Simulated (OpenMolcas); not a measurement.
# A workflow on [CrNH3Cl5]3− ([Cr(NH3)Cl5]3-)

Aim: a series of 11 runs (ROHF/ANO-RCC-MB, CASSCF(4,5)/ANO-RCC-VDZP, CASPT2(4,5)/ANO-RCC-VDZP, SC-NEVPT2(4,5)/ANO-RCC-VDZP, MC-PDFT[tPBE](4,5)/ANO-RCC-VDZP) of Cl5CrH3N. 

The results are computed with OpenMolcas 26.06.

### Step 1. The structure to begin with

The species is [CrNH3Cl5]3− (10 atoms), meant as a quintet with charge -3. As SMILES, `[NH3]->[Cr-3]([Cl])([Cl])([Cl])([Cl])[Cl]`. Geometry: a GFN1-xTB relaxation, a rough one for these elements and not checked as a minimum.

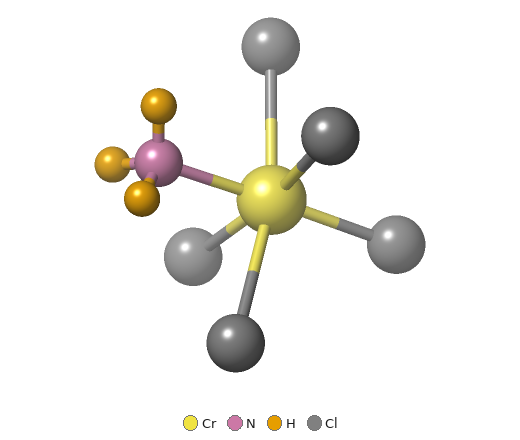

Viewed from a chosen angle; chromium yellow, nitrogen pink, hydrogen amber, chlorine grey.

### Step 2. A single-point energy at ROHF/ANO-RCC-MB (DKH2) (run 1)

Contents of step1.inp:

```
* Cl5CrH3N Hartree-Fock
&GATEWAY
XBAS
Cr.ANO-RCC-MB
N.ANO-RCC-MB
H.ANO-RCC-MB
Cl.ANO-RCC-MB
End of Basis
ZMAT
Cr1
N2 1 2.135856
H3 2 1.0068 1 113.95107
H4 2 1.008427 3 105.77484 1 121.9193
H5 2 1.00654 3 105.90607 4 111.83795
Cl6 1 2.354397 4 157.33506 2 -179.41265
Cl7 4 2.856918 2 111.06932 5 109.15879
Cl8 1 2.868002 2 85.23256 5 74.38961
Cl9 1 2.441056 2 85.35398 5 164.49089
Cl10 1 2.440917 2 85.89768 5 -15.42552
End of ZMAT
&SEWARD
Relativistic=R02E00
&SCF
UHF
Charge=-3
Spin=5
PrOrbitals=1 1
&RASSCF
FileOrb=$Project.UnaOrb
Spin=5
Nactel=4 0 0
Inactive=59
Ras2=4
OutOrbitals=Canonical
OrbListing=NoCore
```

Command:

```bash
export MOLCAS_MEM=1860
pymolcas step1.inp > step1.log
```

The log of the run:

```text
--- Start Module: gateway ---
[...]
--- Stop Module: gateway /rc=_RC_ALL_IS_WELL_ ---
[...]
      Basis functions           71
[...]
--- Start Module: scf ---
[...]
       Convergence after  19 Iterations
[...]
::    Total SCF energy                              -3410.3739467267
[...]
      Total spin, S                                     2.0024618044
[...]
--- Stop Module: scf /rc=_RC_ALL_IS_WELL_ ---
[...]
--- Start Module: rasscf ---
[...]
      Number of active orbitals                  4
[...]
      Spin quantum number                      2.0
[...]
      Active orbitals                            4
[...]
      Number of CSFs                             1
[...]
      Number of root(s) required                 1
[...]
      Convergence after  9 iterations
[...]
      printout of CI-coefficients larger than  0.05 for root  1
      energy=   -3410.371753
      conf/sym  1111     Coeff  Weight
             1  uuuu   1.00000 1.00000
      Natural orbitals and occupation numbers for root  1
      sym 1:   1.000000   1.000000   1.000000   1.000000
      ************************************************************************************************************************
      *                                                    Final results                                                     *
[...]
::    RASSCF root number  1 Total energy:  -3410.37175344
[...]
      Total electronic charge=  122.000000
      Total            charge=   -3.000000
[...]
      Dipole Moment (debye):
      Origin of the operator (angstrom)=   -0.0118   -0.0123   -0.0315
                   X=  1.7197E-01               Y=  1.2852E-01               Z=  7.2757E+00           Total=  7.2788E+00
      Center of Charge (angstrom)
[...]
--- Stop Module: rasscf /rc=_RC_ALL_IS_WELL_ ---
[...]
```

It took 20 s on 1 thread of Arm Neoverse V2, shared host; peak memory 0.46 GiB.

### Step 3. The excited states at CASSCF(4,5)/ANO-RCC-VDZP (DKH2, RICD fitting, 5 states averaged) (run 2)

Contents of step2.inp:

```
&GATEWAY
  XBAS
  Cr.ANO-RCC-MB
  N.ANO-RCC-MB
  H.ANO-RCC-MB
  Cl.ANO-RCC-MB
  End of Basis
  ZMAT
  Cr1
  N2 1 2.135856
  H3 2 1.0068 1 113.95107
  H4 2 1.008427 3 105.77484 1 121.9193
  H5 2 1.00654 3 105.90607 4 111.83795
  Cl6 1 2.354397 4 157.33506 2 -179.41265
  Cl7 4 2.856918 2 111.06932 5 109.15879
  Cl8 1 2.868002 2 85.23256 5 74.38961
  Cl9 1 2.441056 2 85.35398 5 164.49089
  Cl10 1 2.440917 2 85.89768 5 -15.42552
  End of ZMAT

&SEWARD
  RELATIVISTIC=R02E00

&RASSCF
  FILEORB=$CurrDir/step1.RasOrb
  SPIN=5
  NACTEL=4 0 0
  INACTIVE=59
  RAS2=5
  CIROOT=5 5 1
  ORBLISTING=Nothing
>>> COPY $Project.RunFile RUNFIL1
>>> COPY $Project.RasOrb INPORB

&GATEWAY
  XBAS
  Cr.ANO-RCC-VDZP
  N.ANO-RCC-VDZP
  H.ANO-RCC-VDZP
  Cl.ANO-RCC-VDZP
  End of Basis
  ZMAT
  Cr1
  N2 1 2.135856
  H3 2 1.0068 1 113.95107
  H4 2 1.008427 3 105.77484 1 121.9193
  H5 2 1.00654 3 105.90607 4 111.83795
  Cl6 1 2.354397 4 157.33506 2 -179.41265
  Cl7 4 2.856918 2 111.06932 5 109.15879
  Cl8 1 2.868002 2 85.23256 5 74.38961
  Cl9 1 2.441056 2 85.35398 5 164.49089
  Cl10 1 2.440917 2 85.89768 5 -15.42552
  End of ZMAT
  RICD

&SEWARD
  RELATIVISTIC=R02E00
>>> COPY $Project.RunFile RUNFIL2

&EXPBAS

&RASSCF
  FILEORB=$Project.ExpOrb
  SPIN=5
  NACTEL=4 0 0
  INACTIVE=59
  RAS2=5
  CIROOT=5 5 1
  ORBLISTING=NoCore
```

Command:

```bash
export MOLCAS_MEM=1860
pymolcas step2.inp > step2.log
```

The log of the run:

```text
--- Start Module: gateway ---
[...]
--- Stop Module: gateway /rc=_RC_ALL_IS_WELL_ ---
[...]
      Basis functions           71
[...]
      Number of active orbitals                  5
[...]
      Spin quantum number                      2.0
[...]
      Active orbitals                            5
[...]
      Number of CSFs                             5
[...]
      Number of root(s) required                 5
[...]
      Convergence after 11 iterations
[...]
      printout of CI-coefficients larger than  0.05 for root  1
      energy=   -3410.369989
      conf/sym  11111     Coeff  Weight
             1  uuuu0   0.98766 0.97547
             2  uuu0u  -0.15426 0.02380
[...]
      Natural orbitals and occupation numbers for root  1
      sym 1:   1.000000   1.000000   1.000000   1.000000  -0.000000
      Natural orbitals and occupation numbers for root  2
      sym 1:   1.000000   1.000000   1.000000   0.000000   1.000000
      Natural orbitals and occupation numbers for root  3
      sym 1:  -0.000000   1.000000   1.000000   1.000000   1.000000
[...]
::    RASSCF root number  1 Total energy:  -3410.36998907
::    RASSCF root number  2 Total energy:  -3410.33336348
[...]
      Basis functions          153
[...]
--- Start Module: expbas ---
[...]
--- Start Module: rasscf ---
[...]
      Convergence after 13 iterations
[...]
      Natural orbitals and occupation numbers for root  2
      sym 1:   1.000000   1.000000   0.000000   1.000000   1.000000
      Natural orbitals and occupation numbers for root  3
      sym 1:  -0.000000   1.000000   1.000000   1.000000   1.000000
      Natural orbitals and occupation numbers for root  4
      sym 1:   1.000000   1.000000   0.000000   1.000000   1.000000
      Natural orbitals and occupation numbers for root  5
      sym 1:   1.000000  -0.000000   1.000000   1.000000   1.000000
      ************************************************************************************************************************
      *                                                    Final results                                                     *
[...]
::    RASSCF root number  2 Total energy:  -3410.63038302
::    RASSCF root number  3 Total energy:  -3410.62147472
::    RASSCF root number  4 Total energy:  -3410.61714409
::    RASSCF root number  5 Total energy:  -3410.61672451
[...]
      Total electronic charge=  122.000000
      Total            charge=   -3.000000
[...]
      Dipole Moment (debye):
      Origin of the operator (angstrom)=   -0.0118   -0.0123   -0.0315
                   X=  1.5555E-01               Y=  1.4945E-01               Z=  5.8870E+00           Total=  5.8909E+00
      Center of Charge (angstrom)
[...]
```

It took 65 s on 1 thread of Arm Neoverse V2, shared host; peak memory 0.46 GiB.

The roots found:

| excited state | energy (eV) |
| --- | --- |
| 1 | 0.903 |
| 2 | 1.145 |
| 3 | 1.263 |
| 4 | 1.274 |

Runs 3 to 10 aren't shown in full; the table further down has their settings and results.

### Step 4. The excited states at CASPT2(4,5)/ANO-RCC-VDZP (DKH2, RICD fitting, casscf solver Home, ipea shift 0.25 Eh, pt2 variant XDW, 5 states averaged) (run 11)

Contents of step11.inp:

```
&GATEWAY
XBAS
Cr.ANO-RCC-VDZP
N.ANO-RCC-VDZP
H.ANO-RCC-VDZP
Cl.ANO-RCC-VDZP
End of Basis
ZMAT
Cr1
N2 1 2.135856
H3 2 1.0068 1 113.95107
H4 2 1.008427 3 105.77484 1 121.9193
H5 2 1.00654 3 105.90607 4 111.83795
Cl6 1 2.354397 4 157.33506 2 -179.41265
Cl7 4 2.856918 2 111.06932 5 109.15879
Cl8 1 2.868002 2 85.23256 5 74.38961
Cl9 1 2.441056 2 85.35398 5 164.49089
Cl10 1 2.440917 2 85.89768 5 -15.42552
End of ZMAT
RICD
&SEWARD
RELATIVISTIC = R02E00
&RASSCF
FILEORB = $CurrDir/step2.RasOrb
SPIN = 5
NACTEL = 4 0 0
INACTIVE = 59
RAS2 = 5
CIROOT = 5 5 1
HOME
ORBLISTING = NoCore
&CASPT2
XMULTISTATE = all
DWMS = 1
DWTYPE = 1
IPEA = 0.25
IMAGINARY = 0.1
```

Command:

```bash
export MOLCAS_MEM=1860
pymolcas step11.inp > step11.log
```

The log of the run:

```text
--- Start Module: gateway ---
[...]
--- Stop Module: gateway /rc=_RC_ALL_IS_WELL_ ---
[...]
      Basis functions          153
[...]
--- Start Module: rasscf ---
[...]
      Number of active orbitals                  5
[...]
      Spin quantum number                      2.0
[...]
      Active orbitals                            5
[...]
      Number of CSFs                             5
[...]
      Number of root(s) required                 5
[...]
      Convergence after  4 iterations
[...]
      printout of CI-coefficients larger than  0.05 for root  1
      energy=   -3410.663556
      conf/sym  11111     Coeff  Weight
             1  uuuu0   0.67156 0.45099
             2  uuu0u   0.43370 0.18810
             3  uu0uu   0.07835 0.00614
             4  u0uuu   0.23722 0.05627
             5  0uuuu   0.54635 0.29850
[...]
      Natural orbitals and occupation numbers for root  1
      sym 1:  -0.000000   1.000000   1.000000   1.000000   1.000000
      Natural orbitals and occupation numbers for root  2
      sym 1:   0.000000   1.000000   1.000000   1.000000   1.000000
      Natural orbitals and occupation numbers for root  3
      sym 1:   1.000000   1.000000   1.000000   1.000000   0.000000
      Natural orbitals and occupation numbers for root  4
      sym 1:   1.000000   1.000000   0.000000   1.000000   1.000000
      Natural orbitals and occupation numbers for root  5
      sym 1:   1.000000  -0.000000   1.000000   1.000000   1.000000
      ************************************************************************************************************************
      *                                                    Final results                                                     *
[...]
::    RASSCF root number  1 Total energy:  -3410.66355630
::    RASSCF root number  2 Total energy:  -3410.63038304
[...]
      Total electronic charge=  122.000000
      Total            charge=   -3.000000
[...]
      Dipole Moment (debye):
      Origin of the operator (angstrom)=   -0.0118   -0.0123   -0.0315
                   X=  1.5555E-01               Y=  1.4945E-01               Z=  5.8870E+00           Total=  5.8909E+00
      Center of Charge (angstrom)
[...]
--- Stop Module: rasscf /rc=_RC_ALL_IS_WELL_ ---
[...]
--- Start Module: caspt2 ---
[...]
::    XDW-CASPT2 Root  2     Total energy:  -3411.92155698
::    XDW-CASPT2 Root  3     Total energy:  -3411.91086955
::    XDW-CASPT2 Root  4     Total energy:  -3411.90701252
::    XDW-CASPT2 Root  5     Total energy:  -3411.90604923
[...]
--- Stop Module: caspt2 /rc=_RC_ALL_IS_WELL_ ---
[...]
```

Run time: 98 s. Hardware: 1 thread of Arm Neoverse V2, shared host; peak memory 0.3 GiB.

The roots found:

| excited state | energy (eV) |
| --- | --- |
| 1 | 1.086 |
| 2 | 1.376 |
| 3 | 1.481 |
| 4 | 1.508 |

### Step 5. Overview of the runs

| run | level | integral approximation | task | partner | energy (Eh) | wall time |
| --- | --- | --- | --- | --- | --- | --- |
| 1 | ROHF/ANO-RCC-MB (DKH2) | none | energy | base | -3410.371753 | 20 s |
| 2 | CASSCF(4,5)/ANO-RCC-VDZP (DKH2, RICD fitting, 5 states averaged) | RICD | excited | base | -3410.663556 | 65 s |
| 3 | CASSCF(4,5)/ANO-RCC-VDZP (DKH2, RICD fitting, multiplet size 5, 5 states averaged, second multiplicity 3, second roots 5) | RICD | magnetism | base | -3410.663556 | 74 s |
| 4 | CASPT2(4,5)/ANO-RCC-VDZP (DKH2, RICD fitting, ipea shift 0.25 Eh, multiplet size 5, pt2 variant MS, 5 states averaged) | RICD | magnetism | base | -3411.952224 | 3.1 min |
| 5 | SC-NEVPT2(4,5)/ANO-RCC-VDZP (DKH2, RICD fitting, pt2 variant QD-SC-NEVPT2, 5 states averaged) | RICD | excited | base | -3411.930152 | 67 s |
| 6 | MC-PDFT[tPBE](4,5)/ANO-RCC-VDZP (DKH2, RICD fitting, 5 states averaged) | RICD | excited | base | -3414.441136 | 60 s |
| 7 | CASPT2(4,5)/ANO-RCC-VDZP (DKH2, RICD fitting, ipea shift 0.25 Eh, pt2 variant SS) | RICD | energy | other spin | -3411.874024 | 62 s |
| 8 | SC-NEVPT2(4,5)/ANO-RCC-VDZP (DKH2, RICD fitting, pt2 variant SC-NEVPT2) | RICD | energy | other spin | -3411.862481 | 57 s |
| 9 | CASPT2(4,5)/ANO-RCC-VDZP (DKH2, RICD fitting, ipea shift 0.25 Eh, pt2 variant SS) | RICD | energy | base | -3411.953497 | 53 s |
| 10 | SC-NEVPT2(4,5)/ANO-RCC-VDZP (DKH2, RICD fitting, pt2 variant SC-NEVPT2) | RICD | energy | base | -3411.932006 | 48 s |
| 11 | CASPT2(4,5)/ANO-RCC-VDZP (DKH2, RICD fitting, casscf solver Home, ipea shift 0.25 Eh, pt2 variant XDW, 5 states averaged) | RICD | excited | base | -3411.961453 | 98 s |

### Step 6. Summary of results

```
                                                                           quantity           value
                  run 11, CASPT2(4,5)/ANO-RCC-VDZP: energy of the lowest of 5 roots  -3411.96145 Eh
run 11, CASPT2(4,5)/ANO-RCC-VDZP: lowest excitation energy within this active space         1.09 eV
         vertical energy of the triplet above the quintet, CASPT2(4,5)/ANO-RCC-VDZP        2.163 eV
      vertical energy of the triplet above the quintet, SC-NEVPT2(4,5)/ANO-RCC-VDZP        1.892 eV
```

In words: At CASPT2(4,5)/ANO-RCC-VDZP: at this shape the triplet lies 2.16 eV (209 kJ/mol) above the quintet. At SC-NEVPT2(4,5)/ANO-RCC-VDZP: at this shape the triplet lies 1.89 eV (183 kJ/mol) above the quintet. In run 1 the basis is minimal, so the values are rough. All runs together took 13 min, the longest 3.1 min.

A small anion of this charge may not be bound in the gas phase; the finite basis can hold electrons that would leave.
